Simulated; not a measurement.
## What NaSbSe3 (model cell, started as cubic perovskite with Sb in the octahedra) distorts into

Which phase does NaSbSe3 (model cell, started as cubic perovskite with Sb in the octahedra) fall into along its unstable mode, and how much energy does it gain?

Program: an electronic-structure code. Level of theory: DFT r2SCAN, scalar-relativistic, plane waves, PAW; PAW set soft_1. Results are calculated unless marked as measured.

The structure was built from a prototype and need not be the compound's stable phase.

## Step 1: Set-up

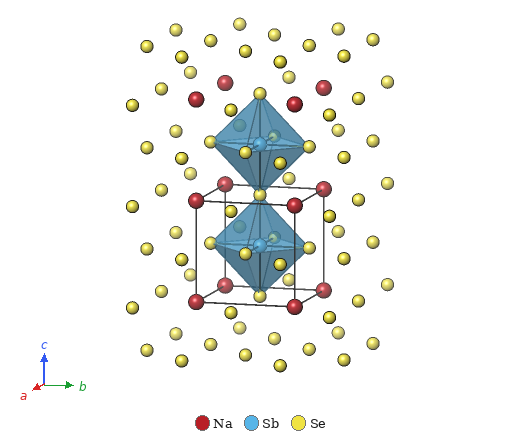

The starting structure, seen slightly off an axis (sodium red, antimony blue, selenium yellow). 1×1×2 cells are drawn. Some periodic images of atoms are drawn too.

## Step 2: Linear response at the zone centre

The cell comes from relaxations at this level that are not shown. The zone centre is the only wavevector solved here; it holds the modes that light can see, as far as symmetry allows. No field response is asked, since the mesh shows no gap.

The input, input.yaml:

```yaml
crystal:
  lattice:
    - [5.3266782176, 0.0, 0.0]
    - [0.0, 5.3266782176, 0.0]
    - [0.0, 0.0, 5.3266782176]
  atoms:
    - { symbol: Na, position: [0.0, 0.0, 0.0] }
    - { symbol: Sb, position: [0.5, 0.5, 0.5] }
    - { symbol: Se, position: [0.5, 0.5, 0.0] }
    - { symbol: Se, position: [0.5, 0.0, 0.5] }
    - { symbol: Se, position: [0.0, 0.5, 0.5] }
kpoints:
  mp_grid: { grid: [8, 8, 8] }
hamiltonian:
  xc: r2scan
  pseudopotentials: { kind: paw, paw: { folder: soft_1 } }
scf:
  occupations: { method: methfessel_paxton, width: 0.2 }
output:
  eigenvalues: true
phonons:
  method: dfpt
```

Command:

```
dft run input.yaml --threads 8 --pin off --max-ram 16384MiB --backend cpu --events-out ev --progress --plain --runs-dir out
```

Numbers of over 12 decimals in the logs are rounded to 6 here.

What it wrote:

```text
Engine: dft, aarch64-unknown-linux-gnu
Pseudopotentials: kind: paw
Pseudopotential: Na, paw, valence charge 9, recommended cutoff 500 eV (meta_gga), soft_1/Na.paw
Pseudopotential: Sb, paw, valence charge 15, recommended cutoff 500 eV (meta_gga), soft_1/Sb.paw
Pseudopotential: Se, paw, valence charge 16, recommended cutoff 500 eV (meta_gga), soft_1/Se.paw
Functional definition: r2SCAN
  parameter k0 = 0.174
  parameter k1 = 0.065
  parameter a1 = 4.9479
  exchange = r2scan_x(k0 = k0, k1 = k1, a1 = a1)
  correlation = r2scan_c
Crystal: 5 atoms, lattice volume = 151.137 Å³
Basis set: ecut = 500 eV, 3887 PW (Γ), exchange–correlation on 320×320×320 points (512 copies of the dense FFT grid, shifted against one another)
Bands: 44, of which v1, the nominal top of the filled ones, is band 36 counted from 1 (35 counted from 0)
Symmetry: 48 space group operations
k-points: 170 of 512 (irreducible under 2 space group operations, time reversal used)
Non-local potential: Na, projectors of the file, l = 0: 3, l = 1: 2, l = 2: 1
Non-local potential: Sb, projectors of the file, l = 0: 2, l = 1: 2, l = 2: 2, l = 3: 1
Non-local potential: Se, projectors of the file, l = 0: 2, l = 1: 2, l = 2: 3, l = 3: 1
PAW form: soft (Blöchl's): semilocal exchange-correlation on the pseudo side does not see the compensation charge
PAW frozen core: Na, regenerated for the run's functional (the file was generated under x = pbe(κ = 0.804, μ = 0.219515), c = pbe(β = 0.066725))
PAW frozen core: Sb, regenerated for the run's functional (the file was generated under x = pbe(κ = 0.804, μ = 0.219515), c = pbe(β = 0.066725))
PAW frozen core: Se, regenerated for the run's functional (the file was generated under x = pbe(κ = 0.804, μ = 0.219515), c = pbe(β = 0.066725))
PAW one-centre angular grid: Na, 302 points (default); XC on 317 of its mesh's 2451 points in the sphere
PAW one-centre angular grid: Sb, 590 points (default); XC on 160 Gauss nodes
PAW one-centre angular grid: Se, 590 points (default); XC on 160 Gauss nodes
Initial density: superposition of atomic densities (chi_scale 0.1, normalization cell, long waves kept (reshape's long-wave potential 0.02 eV rms))
Initial wavefunctions: pseudopotential atomic-orbital guess
Functional: x = r2scan, c = r2scan; τ floored in thin density (d = 2e-4 eV/Å³)
iter 1 solved again at ethr=2.98e-3 eV; its pass at ethr=3.10e-3 eV (dr2=2.15e0 eV) is discarded
SCF iter   1: F=—  HF=-24423.683539 eV  |F-HF|=—  |Δ(HF+E_count)|=         —  Δρ=4.10e-2  dr2=2.14e0  dr2_τ=7.66e-3  ethr=2.98e-3  ⟨swp⟩=1.0  Hψ=38603  notcnv=0
preconditioner: auto → LDOS  [metal: Δε(μ)=0.015 eV  Ē_g=9.955 eV  σ=0.200 eV  W_gap=0.06  n_scr=32 (ndim 8)  ℏωp=14.8 eV  f_vac=0.098  D(μ)=3.21/eV (n_scr^D=18)  β→1.0]
SCF iter   2: F=—  HF=-24423.191912 eV  |F-HF|=—  |Δ(HF+E_count)|=   4.92e-1  S|Δr|=    0.00e0  Δρ=2.51e-2  dr2=4.20e-1  dr2_τ=2.53e-3  ethr=2.98e-3  ⟨swp⟩=3.9  Hψ=19256  notcnv=0  defer=115
SCF iter   3: F=—  HF=-24422.939037 eV  |F-HF|=—  |Δ(HF+E_count)|=   2.53e-1  S|Δr|=    0.00e0  Δρ=3.04e-3  dr2=9.96e-3  dr2_τ=1.86e-4  ethr=5.83e-4  ⟨swp⟩=2.0  Hψ=15371  notcnv=0  defer=335
SCF iter   4: F=—  HF=-24422.940881 eV  |F-HF|=—  |Δ(HF+E_count)|=   1.84e-3  S|Δr|=    0.00e0  Δρ=4.01e-4  dr2=3.17e-4  dr2_τ=1.22e-5  ethr=1.38e-5  ⟨swp⟩=2.0  Hψ=13241  notcnv=0  defer=335
SCF iter   5: F=—  HF=-24422.941075 eV  |F-HF|=—  |Δ(HF+E_count)|=   1.94e-4  S|Δr|=    0.00e0  Δρ=4.51e-5  dr2=1.40e-6  dr2_τ=1.47e-7  ethr=4.40e-7  ⟨swp⟩=2.0  Hψ=9211  notcnv=0  defer=335
SCF iter   6: F=—  HF=-24422.941080 eV  |F-HF|=—  |Δ(HF+E_count)|=   4.71e-6  S|Δr|=    0.00e0  Δρ=9.87e-6  dr2=1.65e-7  dr2_τ=8.49e-9  ethr=1.94e-9  ⟨swp⟩=2.1  Hψ=13395  notcnv=0  defer=335
SCF iter   7: F=—  HF=-24422.941080 eV  |F-HF|=—  |Δ(HF+E_count)|=   6.47e-8  S|Δr|=    0.00e0  Δρ=3.65e-6  dr2=1.63e-8  dr2_τ=6.15e-10  ethr=2.29e-10  ⟨swp⟩=2.1  Hψ=13092  notcnv=0  defer=335
SCF iter   8: F=—  HF=-24422.941080 eV  |F-HF|=—  |Δ(HF+E_count)|=   3.18e-8  S|Δr|=    0.00e0  Δρ=8.01e-7  dr2=8.57e-10  dr2_τ=3.13e-11  ethr=2.27e-11  ⟨swp⟩=2.0  Hψ=13349  notcnv=0  defer=335
SCF iter   9: F=—  HF=-24422.941080 eV  |F-HF|=—  |Δ(HF+E_count)|=   1.08e-9  S|Δr|=    0.00e0  Δρ=1.83e-7  dr2=6.53e-11  dr2_τ=7.92e-13  ethr=1.19e-12  ⟨swp⟩=2.0  Hψ=10559  notcnv=0  defer=335
SCF iter  10: F=-24422.941080 eV  HF=-24422.941080 eV  |F-HF|=3.64e-12  |Δ(HF+E_count)|=  1.82e-11  S|Δr|=    0.00e0  Δρ=4.60e-8  dr2=2.61e-12  dr2_τ=1.35e-13  ethr=1.00e-12  ⟨swp⟩=13.6  Hψ=39975  notcnv=0
SCF 1 converged in 10 iterations: F = -24422.941080 eV  dr2 = 2.61e-12
  greatest PAW one-centre occupation: 1.002 electrons in one spin orbital (limit 2), on the Na atom at site 0 (counted from 0), in its partial waves of l = 0
DFPT response loops at Γ: preconditioner auto → none (partly filled bands, converged f_vac=0.199); β = 0.50; Broyden in place of MSR1
SCF converged after 10 iterations
Stability not checked: this state was not tested for a lower state beside it, because cold or Methfessel-Paxton smearing, or corrected tetrahedra, fill the levels in a way that the test cannot read (fill_not_monotonic; see scf.lower_state_search)
Free energy (F): -24422.941080 eV
Harris-Foulkes:  -24422.941080 eV  (|F-HF|=3.64e-12)
Internal energy: -24422.942458 eV  (E = F + TS)
E sigma→0 (E₀):  -24422.941424 eV
Entropy (-TS):   0.001378 eV (0.276 meV/atom)
Fermi energy:    4.696790 eV
--- Per-component energies (eV) ---
  E_band       = -1778.004351
  E_kinetic    = 605.726281
  E_local      = -12475.688275  (includes V_loc(G=0)·N_el)
  E_nonlocal   = -392.883187
  E_hartree    = 5989.267785
  E_xc         = -366.736754
  E_vxc        = -438.249697  (∫ρ·V_xc dr)
  E_paw        = -11289.912074  (= ΣΔE_a)
  E_vpaw       = -1081.154740  (= ΣTr[D̂ρ^β])
  E_aug_tail   = -0.000012  (compensation charges beyond the density's cutoff)
  E_vtau       = 25.709806  (kinetic-family band-sum trace: ∫τ·v_τ [+ j·A + Jᵃ·Aᵃ] dr)
  E_ewald      = -6487.901731
  E_core_change = -4.814490  (= ΣΔE_core)
  E_smearing   = 0.001378  (= −TS)
  E_closure    = -0.000000  (closes the sum)
  Σ components = -24422.941080   (vs F -24422.941080, Δ=0.00e0)
--- Band table (eV; the first three rows and the last of 170) ---
  k-point 0: bands = [... 32 lower, 4.0606, 4.0606, 4.0720, 4.0720, 4.0720, 7.8662, 10.6250, 10.6250, ... 4 higher]
  k-point 1: bands = [... 32 lower, 3.9596, 3.9916, 4.0087, 4.0717, 4.0717, 8.1018, 10.6744, 10.8261, ... 4 higher]
  k-point 2: bands = [... 32 lower, 3.7156, 3.8896, 3.9070, 4.0833, 4.0833, 8.6698, 9.9369, 10.8074, ... 4 higher]
  k-point 169: bands = [... 32 lower, 3.4601, 5.1967, 5.1967, 5.1967, 5.7632, 5.7632, 5.7632, 7.9860, ... 4 higher]
--- Phonons (Γ-DFPT): 4 representative perturbations + reference, on 170 of 512 k-points (Σ response iterations 28) ---
  k mesh reduced under 2 symmetry operations, with k and −k counted as one. Each operation leaves every solved perturbation unchanged. A smaller set is not considered because the functional reads the kinetic-energy density
  ASR residual: 1.163e-4 → 0.000e0 eV/Å²; symmetrization residual: 1.341e-5 eV/Å²
  ASR residual per site (eV/Å²): 1.16e-4 4.94e-5 3.77e-5 3.77e-5 3.77e-5
  Γ frequencies (cm⁻¹): -86.08 -86.08 -86.08 -51.79 -51.79 -51.79 -46.20 -46.20 -46.20 0.00 0.00 0.00 123.75 123.75 123.75
  non-analytic LO–TO correction: not included (Born effective charges unavailable; polar crystals: no LO–TO splitting at Γ)
```

Elapsed: 4 min, on 8 threads of Arm Neoverse V2, shared host; peak memory 10 GiB.

The column dr2 measures how far the density is from self-consistency, as an energy; F and HF (Harris–Foulkes) agree once it is small.

This step gave:

```
volume per atom                                         : 30.23 Å³
gap on the k-mesh                                       : 0 eV
sum-rule residual before enforcement                    : 1.16e-4 eV/Å²
point group                                             : m-3m
highest optical mode at the zone centre (no LO-TO term) : 123.8 cm⁻¹
lowest optical zone-centre mode                         : -86.08 cm⁻¹
```

Patterns of degenerate modes are one choice out of their space. Modes at Γ, with each element's share of the kinetic energy (negative means imaginary):

```tsv
mode	frequency (cm⁻¹)	symmetry	Na %	Sb %	Se %
1	-86.1	T1u	27	25	48
2	-86.1	T1u	27	25	48
3	-86.1	T1u	27	25	48
4	-51.8	T2u	0	0	100
5	-51.8	T2u	0	0	100
6	-51.8	T2u	0	0	100
7	-46.2	T1u	67	26	7
8	-46.2	T1u	67	26	7
9	-46.2	T1u	67	26	7
10	0.0	acoustic	6	32	62
11	0.0	acoustic	6	32	62
12	0.0	acoustic	6	32	62
13	123.8	T1u	0	17	83
14	123.8	T1u	0	17	83
15	123.8	T1u	0	17	83
```

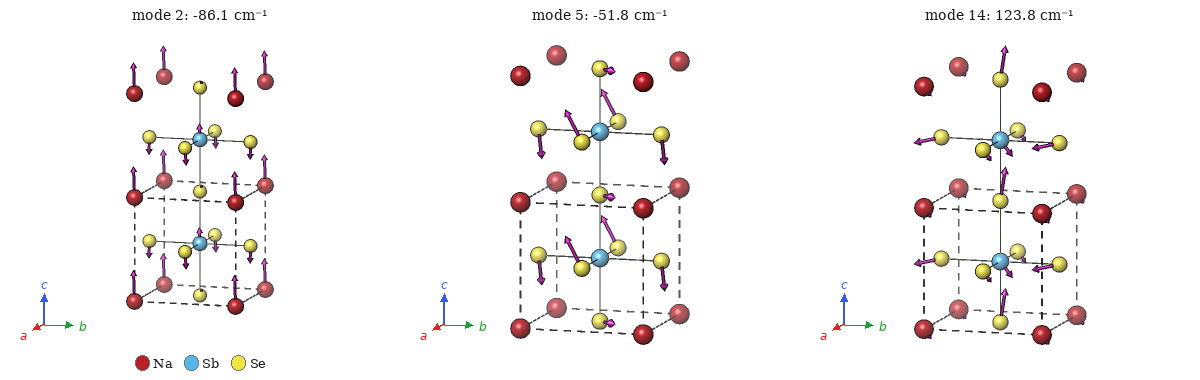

Displacement patterns of modes 2, 5 and 14 at Γ; arrows are exaggerated. 1×1×2 cells are drawn. Some periodic images of atoms are drawn too.

Before it was imposed, the acoustic sum rule was missed by 1.2e-4 eV/Å². Small misses are needed for a sound result but don't prove that mesh and cutoff are converged. The lowest optical mode is imaginary, 86.1i cm⁻¹, so the energy falls along it.

## Step 3: The mode frozen in, largest atomic shift 0 Å

The mode followed lies at Γ with frequency 86.1i cm⁻¹ and is 3-fold degenerate, the softest among the wavevectors solved. At small amplitude the distorted cell has space group no. 160 by a symmetry search on the positions. The undistorted cell that holds it gives the zero of energy on the same k mesh.

Changes to input.yaml since step 2:

```diff
@@ -19,4 +19,4 @@
 output:
+  forces: true
+  stress: true
   eigenvalues: true
-phonons:
-  method: dfpt
```

What it wrote:

```text
[...]
Crystal: 5 atoms, lattice volume = 151.137 Å³
Basis set: ecut = 500 eV, 3887 PW (Γ), exchange–correlation on 160×160×160 points (64 copies of the dense FFT grid, shifted against one another)
Bands: 44, of which v1, the nominal top of the filled ones, is band 36 counted from 1 (35 counted from 0)
Symmetry: 48 space group operations
[...]
k-points: 35 of 512
[...]
k-point 0: bands = [... 32 lower, 4.0606, 4.0606, 4.0719, 4.0719, 4.0719, 7.8662, 10.6249, 10.6249, ... 4 higher]
  k-point 1: bands = [... 32 lower, 3.9596, 3.9915, 4.0087, 4.0717, 4.0717, 8.1019, 10.6744, 10.8261, ... 4 higher]
  k-point 2: bands = [... 32 lower, 3.7155, 3.8895, 3.9070, 4.0833, 4.0833, 8.6698, 9.9369, 10.8073, ... 4 higher]
  k-point 34: bands = [... 32 lower, 3.4601, 5.1967, 5.1967, 5.1967, 5.7631, 5.7631, 5.7631, 7.9860, ... 4 higher]
[key lines of the parts left out:]
SCF converged after 7 iterations
Free energy (F): -24422.941079 eV
Fermi energy:    4.696766 eV
P = ⅓ Tr σ = 0.0078 GPa (0.078 kbar)
```

Wall time 4.1 s (8 threads); peak memory 1 GiB; 30 s of CPU time.

Numbers from this step:

```
pressure                         : 0.007764 GPa
energy from the undistorted cell : 0 meV/atom
```

The run ends at a pressure of 0.01 GPa.

## Step 4: The mode frozen in, largest atomic shift 0.6 Å

The atoms are moved along the unstable eigenvector, the largest shift by 0.6 Å, with the cell fixed.

input.yaml, the sections that differ from step 3:

```yaml
crystal:
  lattice:
    - [5.3266782176, 0.0, 0.0]
    - [0.0, 5.3266782176, 0.0]
    - [0.0, 0.0, 5.3266782176]
  atoms:
    - { symbol: Na, position: [-0.0650330558, 0.0650330558, 0.0650330558] }
    - { symbol: Sb, position: [0.4728175195, 0.5271824805, 0.5271824805] }
    - { symbol: Se, position: [0.5328631623, 0.4671368377, 0.004883309] }
    - { symbol: Se, position: [0.5328631623, 0.004883309, 0.4671368377] }
    - { symbol: Se, position: [-0.004883309, 0.4671368377, 0.4671368377] }
# kpoints, hamiltonian, scf, output: as in step 3
```

What it wrote:

```text
[...]
Crystal: 5 atoms, lattice volume = 151.137 Å³
Basis set: ecut = 500 eV, 3887 PW (Γ), exchange–correlation on 160×160×160 points (64 copies of the dense FFT grid, shifted against one another)
Bands: 44, of which v1, the nominal top of the filled ones, is band 36 counted from 1 (35 counted from 0)
Symmetry: 6 space group operations
[...]
k-point 0: bands = [... 32 lower, 3.8579, 4.0845, 4.0936, 4.0936, 4.1228, 7.9271, 8.9607, 10.1688, ... 4 higher]
  k-point 1: bands = [... 32 lower, 3.8121, 3.9674, 4.0252, 4.1342, 4.1524, 8.1413, 9.0903, 10.1855, ... 4 higher]
  k-point 2: bands = [... 32 lower, 3.6094, 3.8273, 4.0161, 4.1077, 4.1734, 8.6691, 9.2442, 9.8939, ... 4 higher]
  k-point 64: bands = [... 32 lower, 3.2938, 4.9566, 4.9566, 5.2299, 5.7334, 6.4670, 6.4670, 7.6463, ... 4 higher]
[key lines of the parts left out:]
SCF converged after 8 iterations
Free energy (F): -24423.188259 eV
Fermi energy:    4.700862 eV
P = ⅓ Tr σ = 0.4003 GPa (4.003 kbar)
```

Elapsed: 12 s, on 8 threads; peak memory 1 GiB; 90 s of CPU time.

This step gave:

| Quantity | Value |
| --- | --- |
| pressure | 0.4003 GPa |
| energy from the undistorted cell | -49.60 meV/atom |

The energy, extrapolated to zero smearing, is -49.60 meV/atom against the undistorted cell.

The run ends at a pressure of 0.40 GPa, with forces up to 0.34 eV/Å.

## Step 5: Energy along the mode, all amplitudes (two of the runs are shown above)

An imaginary frequency means negative curvature, so the energy should fall and then rise again as anharmonic terms take over.

Numbers from this step:

```yaml
depth_at_the_lowest_point_sampled: 49.60 meV/atom
largest_atomic_shift_at_that_point: 0.6 Å
```

The energy from the parent by largest atomic shift:

```tsv
largest atomic shift (Å)	energy from the parent (meV/atom)
0.000	0
0.040	-0.374
0.080	-1.49
0.140	-4.49
0.220	-10.7
0.320	-21.1
0.450	-36.4
0.600	-49.6
```

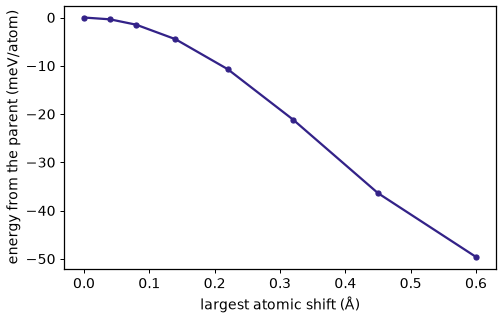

Energy from the parent, plotted against largest atomic shift.

Displacement at unit largest shift by atom:

```tsv
atom	x (Å)	y (Å)	z (Å)	size
Na1	-0.577	0.577	0.577	0.999
Sb2	-0.241	0.241	0.241	0.417
Se3	0.292	-0.292	0.043	0.415
Se4	0.292	0.043	-0.292	0.415
Se5	-0.043	-0.292	-0.292	0.415
```

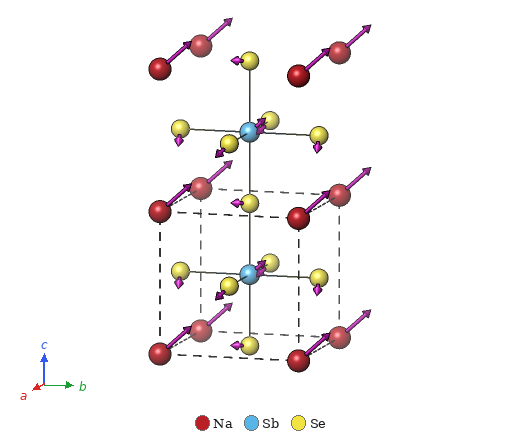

Displacement at unit largest shift as arrows, the longest 0.999 Å. 1×1×2 cells are drawn. Some periodic images of atoms are drawn too.

The lowest of the steps tried is the last one, at 0.6 Å, 49.6 meV/atom below the parent; the bottom of the well need not coincide with a step.

(Continued in part 2 of 2.)

[Logs are printed without paths, hosts, clocks, repeated set-up lines and the standing remarks that a program may print on its own settings, such as how far it seeks lower states.]

[Hosts, paths, dates, database ids (printed as entryN), source tags and the programs' standing remarks are cut or masked in the printed files.]
